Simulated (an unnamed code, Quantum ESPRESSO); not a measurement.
# Ballistic conductance of 12 planar junctions in two codes

Do pwcond's layer matching and a second code's give the same conductance at the Fermi level?

**Method.** Quantum ESPRESSO 7.5 (pw.x, pwcond.x; lead and junction from one periodic cell, ewind 4 Ry, epsproj 1e-5, nz1 7) and the unnamed code (PAW) on the same atoms and the same mesh across the current. Geometries are as built. G counts both spins, in G₀ = 2e²/h = 77.48 µS.

What came out:

| junction | level of pw.x | lead channels per spin | pwcond (G₀) | unnamed code (G₀) | ratio | area over G (fΩ m²) |
| --- | --- | --- | --- | --- | --- | --- |
| vacuum gap of 6.0 Å between two Pb(111) faces ‡ | PBE, GBRV ultrasoft | 1.23 | 0.0329 | 0.0365 | 0.90 | 43 |
| vacuum gap of 5.0 Å between two Au(100) faces | PBE, JTH PAW | 0.92 | 0.0312 | 0.0324 | 0.96 | 35.9 |
| vacuum gap of 5.0 Å between two Au(111) faces ‡ | PBE, JTH PAW | 0.62 | 0.0267 | 0.0288 | 0.93 | 36.4 |
| 3 layers of Na in V(110), on the host's sites | PBE, GBRV ultrasoft | 1.70 | 0.026 | 0.0221 | 1.18 | 31.3 |
| vacuum gap of 5.0 Å between two Cu(111) faces ‡ | PBE, GBRV ultrasoft | 0.81 | 0.0242 | 0.0247 | 0.98 | 30.6 |
| vacuum gap of 7.0 Å between two Nb(110) faces | PBEsol, GBRV ultrasoft | 1.73 | 0.0199 | 0.0203 | 0.98 | 50.6 |
| 2 layers of NaF(001) between Nb(100) leads | PBE, GBRV ultrasoft | 2.75 | 0.0181 | 0.0151 | 1.20 | 78.7 |
| 2 layers of hexagonal BN between Cu(111) leads, 2.3 Å off each face ‡ | PBE, GBRV ultrasoft | 0.81 | 0.0133 | 0.0124 | 1.08 | 55.6 |
| vacuum gap of 6.0 Å between two Ir(100) faces | LDA, GBRV ultrasoft | 1.92 | 0.0129 | 0.0131 | 0.98 | 74.9 |
| vacuum gap of 6.0 Å between two Al(111) faces | PBE, GBRV ultrasoft | 1.51 | 0.0119 | 0.0111 | 1.07 | 76.9 |
| 3 layers of CaO(001) between Mo(100) leads | PBEsol, GBRV ultrasoft | 1.49 | 0.0105 | 0.00951 | 1.10 | 123 |
| vacuum gap of 6.0 Å between two Co(111) faces ‡ † | PBE, GBRV ultrasoft | - | 0.00569 | 0.00451 | 1.26 | in doubt |

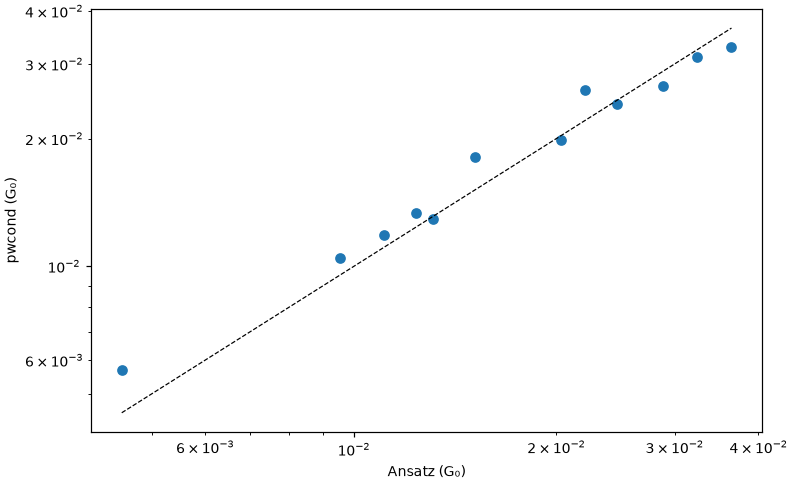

Conductance by pwcond against that by the unnamed code.

**Answer.** The conductance spans 0.00569 to 0.0329 G₀. The codes agree within 5 % on 4 and within 15 % on 9 of 12 junctions; the widest gap is a ratio of 1.26 (vacuum gap of 6.0 Å between two Co(111) faces ‡), where at least one of the two values is off. By hand, for the first row: A/G = 10.956e−20 m² / (0.0329 × 7.748e−5 S) = 43 fΩ m².

What the numbers leave out: ‡ marks rows that fail one of these tests: mean channel counts within 15 %, counts alike on 88 % of the mesh's weight, T within a factor of two, a step under 100 meV across the lead's period. They stay in the counts above, and unmarked rows can lie close to these limits. † keeps a magnetic moment. Rows without a moment ran or ended unpolarised, and spin-orbit coupling is left out. Leads are short, and the mesh across the current differs between rows and was not tested: the channel count of one lead shows how much it matters. Vacuum gaps count between atomic planes. Rows were grouped by the size of G.

Wall times in the study that this comes from, which may hold more runs than are used here, on shared hosts:

| program | run | level | formula | atoms | k-mesh | cutoff | hardware | runs | wall time |
| --- | --- | --- | --- | --- | --- | --- | --- | --- | --- |
| unnamed code | SCF and transmission | PBE | various | 12 to 24 | 7×7×1 to 11×11×1 | 420 eV | 4 threads of Arm Neoverse V2 | 5 | 9.8 to 77 s each |
| unnamed code | SCF and transmission | PBE | Au | 12 | 8×8×1 | 420 eV | 4 threads of Intel Xeon 6975P-C (Granite Rapids) | 1 | 11 s |
| unnamed code | SCF and transmission | PBEsol | Nb; CaMo7O | 16 to 27 | 8×8×1 to 9×10×1 | 420 eV | 4 threads of Arm Neoverse V2 | 2 | 52 to 72 s each |
| unnamed code | SCF and transmission | PBE | Cu6BN | 16 | 11×11×1 | 420 eV | 4 threads of Arm Neoverse V1 | 1 | 13 s |
| unnamed code | SCF and transmission | LDA | Ir | 16 | 9×9×1 | 420 eV | 4 threads of Arm Neoverse V1 | 1 | 28 s |
| unnamed code | SCF and transmission | PBE | Al | 18 | 10×10×1 | 420 eV | 2 threads of Arm Neoverse N1 | 1 | 31 s |
| unnamed code | SCF and transmission | PBE, spin-polarised | Co | 12 | 11×11×1 | 420 eV | 4 threads of Arm Neoverse V2 | 1 | 30 s |

Each time is that of one step. Some steps read the files of earlier runs, which need not all be listed here.
